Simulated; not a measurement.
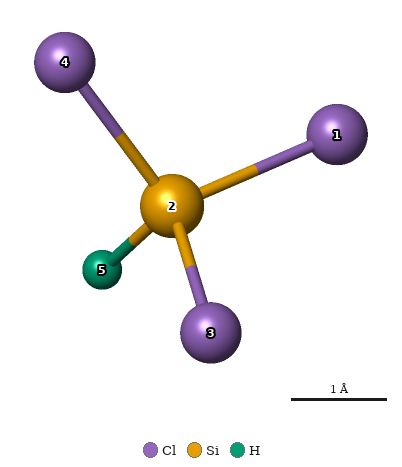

*The starting structure (ball-and-stick view, seen at a tilt; atoms are numbered from 1 in the order of the input).*

Bond lengths as drawn: Cl–Si 2.03 Å and H–Si 1.47 Å.

## SiHCl3: geometry relaxation

- system: SiHCl3
- method: PBE0/def2-SVP, RKS

The geometry comes from this level: PBE0-D4/def2-TZVP. Figures and captions count atoms from 1; the log counts them from 0 in places.

### Input
```yaml
crystal:
  periodic: [false, false, false]
  atoms:
    - {symbol: Cl, position_ang: [1.690930, -0.571430, 0.891880]}
    - {symbol: Si, position_ang: [-0.081300, -0.012690, 0.075440]}
    - {symbol: Cl, position_ang: [0.017700, 1.933700, -0.491290]}
    - {symbol: Cl, position_ang: [-0.476020, -1.170520, -1.544190]}
    - {symbol: H, position_ang: [-1.151310, -0.179060, 1.068150]}
basis:
  gaussian: {orbitals: def2-SVP}
relax: {}
hamiltonian: {xc: {name: PBE0}}
```

Run on 1 thread of Arm Neoverse V2, 24 GiB of memory available, shared host.

Launched with:
```bash
dft run in.yaml --threads 1 --pin off --max-ram 3480MiB --events-out events.jsonl --progress --plain --runs-dir runs
```

### What the program printed
```
The last accepted step is kept in runs//last_step.txt (removed where the run ends without a failure and the disk answers)
Functional definition: PBE0
  name "PBE0"
  parameter a = 0.25
  parameter kappa = 0.804
  parameter beta = 0.06672455060314922
  exchange = (1 - a)*pbe_x(kappa = kappa, mu = beta*pi^2/3) + a*exact_x
  correlation = pbe_c(beta = beta)
745 factors; integrals over basis functions are off by at most 2.1e-4 eV
mean field evaluation 1: about -45435.5839 eV, gradient 1.3e1 eV
mean field evaluation 2: about -45435.5773 eV, gradient 1.3e1 eV
mean field evaluation 4: about -45436.0099 eV, gradient 2.3e-1 eV
mean field evaluation 8: about -45436.0109 eV, gradient 5.9e-3 eV
mean field -45436.01088907 eV, -1669.7426025390 hartree, gradient 6.8e-5 eV, S^2 0.000000; 0 other end points of the search recorded, 0 dependent functions left out
the calculation of the forces begins
reference -45436.01090808 eV, -1669.7426032376 hartree; 33, 33 occupied and 44, 44 virtual orbitals, 745 factors
relax step   1: F+E_penalty+E_count = -45436.01088907 eV  Δ(F+E_penalty+E_count) = +0.000e0 eV  max|allowed force component| = 3.269e-1 eV/Å  Δτ_max = 0.0000 Å  (21 SCF iters, accepted)
these checks for a lower state are left out or cut short: starts, cluster_reference, orbital_swaps, neighbouring_geometries, increment
745 factors; integrals over basis functions are off by at most 2.1e-4 eV
mean field evaluation 16: about -45436.0189 eV, gradient 1.5e-2 eV
mean field -45436.01893979 eV, -1669.7428983976 hartree, gradient 2.3e-5 eV, S^2 0.000000; 0 other end points of the search recorded, 0 dependent functions left out
the calculation of the forces begins
reference -45436.01895886 eV, -1669.7428990983 hartree; 33, 33 occupied and 44, 44 virtual orbitals, 745 factors
relax step   2: F+E_penalty+E_count = -45436.01893979 eV  Δ(F+E_penalty+E_count) = -8.051e-3 eV  max|allowed force component| = 7.663e-2 eV/Å  Δτ_max = 0.0164 Å  (23 SCF iters, accepted)
these checks for a lower state are left out or cut short: starts, cluster_reference, orbital_swaps, neighbouring_geometries, increment
745 factors; integrals over basis functions are off by at most 2.1e-4 eV
mean field -45436.01935774 eV, -1669.7429137569 hartree, gradient 1.0e-5 eV, S^2 0.000000; 0 other end points of the search recorded, 0 dependent functions left out
the calculation of the forces begins
reference -45436.01937680 eV, -1669.7429144575 hartree; 33, 33 occupied and 44, 44 virtual orbitals, 745 factors
relax step   3: F+E_penalty+E_count = -45436.01935774 eV  Δ(F+E_penalty+E_count) = -4.179e-4 eV  max|allowed force component| = 9.781e-3 eV/Å  Δτ_max = 0.0030 Å  (21 SCF iters, accepted)
745 factors; integrals over basis functions are off by at most 2.1e-4 eV
mean field evaluation 32: about -45436.0192 eV, gradient 2.3e-1 eV
```

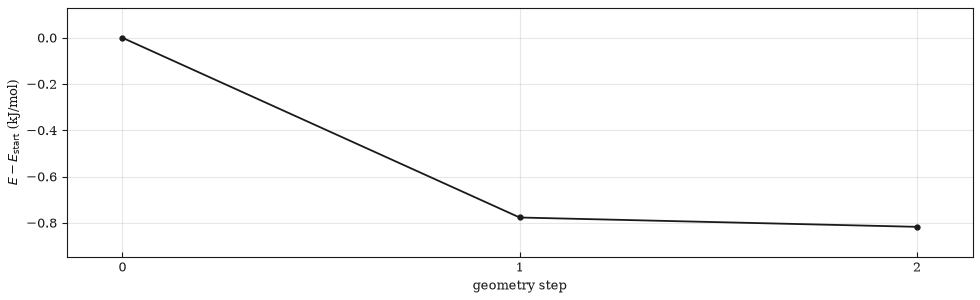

*Progress of the relaxation, step by step (the first geometry is step 0 here and step 1 in the log).*

After 2 geometry steps the energy has fallen by 0.82 kJ/mol. Largest force component: 0.33 eV/Å at the start, 0.0098 eV/Å at the end. The largest moves after the best rigid fit, 0.014 Å, are those of Cl1, Cl3, Cl4 and H5. Largest moves by element: Cl 0.014 Å, H 0.013 Å, Si 0.007 Å. Distances before and after: Cl1–Si2 2.030 → 2.045 Å, Si2–H5 1.469 → 1.476 Å. (Atoms are counted from 1 in the order of the input.)

```
mean field -45436.01935774 eV, -1669.7429137569 hartree, gradient 1.0e-5 eV, S^2 0.000000; 1 other end points of the search recorded, 0 dependent functions left out
the calculation of the forces begins
reference -45436.01937680 eV, -1669.7429144575 hartree; 33, 33 occupied and 44, 44 virtual orbitals, 745 factors
Total energy: -45436.01937680 eV, -1669.7429144575 hartree
Atom 0 at     1.703540    -0.574578     0.895282 Å, force    -0.003169     0.000630    -0.000691 eV/Å
Atom 1 at    -0.086097    -0.013417     0.079883 Å, force     0.009781     0.001665    -0.009109 eV/Å
Atom 2 at     0.020090     1.945960    -0.496424 Å, force    -0.000687    -0.002764     0.001292 eV/Å
Atom 3 at    -0.476713    -1.177352    -1.555738 Å, force     0.000054     0.001519     0.002930 eV/Å
Atom 4 at    -1.160820    -0.180612     1.076987 Å, force    -0.005979    -0.001049     0.005578 eV/Å
Dipole moment:    -0.147659    -0.023004     0.137004 e Å
```

### Trajectory as extended XYZ (Å, eV, eV/Å), 3 frames, from step=1 to step=3
```
5
Properties=species:S:1:pos:R:3:forces:R:3 step=1 energy=-45436.01089
Cl    1.6909   -0.5714    0.8919    0.3059  -0.0916   0.1262
Si   -0.0813   -0.0127    0.0754   -0.1713  -0.0269   0.1589
Cl    0.0177    1.9337   -0.4913    0.0273   0.3269  -0.1047
Cl   -0.4760   -1.1705   -1.5442   -0.0551  -0.1914  -0.2796
H    -1.1513   -0.1791    1.0681   -0.1068  -0.0170   0.0992
5
Properties=species:S:1:pos:R:3:forces:R:3 step=2 energy=-45436.01894
Cl    1.7059   -0.5755    0.8967   -0.0667   0.0205  -0.0286
Si   -0.0872   -0.0135    0.0809    0.0766   0.0118  -0.0711
Cl    0.0200    1.9489   -0.4971   -0.0052  -0.0723   0.0224
Cl   -0.4775   -1.1791   -1.5579    0.0130   0.0425   0.0609
H    -1.1612   -0.1807    1.0774   -0.0177  -0.0025   0.0163
5
Properties=species:S:1:pos:R:3:forces:R:3 step=3 energy=-45436.01936
Cl    1.7035   -0.5746    0.8953   -0.0032   0.0006  -0.0007
Si   -0.0861   -0.0134    0.0799    0.0098   0.0017  -0.0091
Cl    0.0201    1.9460   -0.4964   -0.0007  -0.0028   0.0013
Cl   -0.4767   -1.1774   -1.5557    0.0001   0.0015   0.0029
H    -1.1608   -0.1806    1.0770   -0.0060  -0.0010   0.0056
```

### Key numbers

```tsv
quantity	value
outcome	converged
total energy	−1669.742914 hartree
basis functions	77
largest force	0.013 eV/Å
SCF solution under orbital rotations	stable
dipole moment	0.97 D
wall time	9 s
peak memory	0.16 GiB
```
